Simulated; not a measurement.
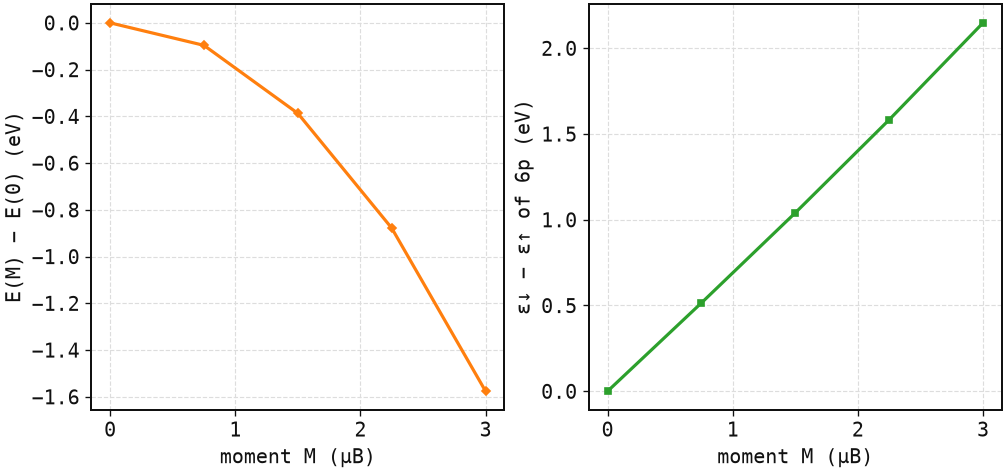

For Rn³⁺ in [Xe] 4f14 5d10 6s2 6p3, the spin moment of the 6p shell is fixed at a series of values. Theory: scalar-relativistic Kohn-Sham, LDA (Slater exchange, Perdew-Wang correlation), spin-polarised, spherical densities, finite nucleus (computed with the in-house radial solver). The plot shows the energy and the exchange splitting.

Question: Describe both curves.

Answer: The energy falls with the moment, to −1.58 eV at M = 3 μB, the largest moment run, in line with Hund's first rule (at fractional spins the functional's fractional-spin error adds to the fall). A fit E = −I M²/4 gives an exchange integral I of about 0.70 eV, and the exchange splitting grows nearly in proportion to M, to 2.15 eV (0.72 eV per μB).

Time and hardware: 5 timed runs behind this took 0.37 to 0.38 s of wall time each (median 0.37 s), on one thread (processor not recorded).
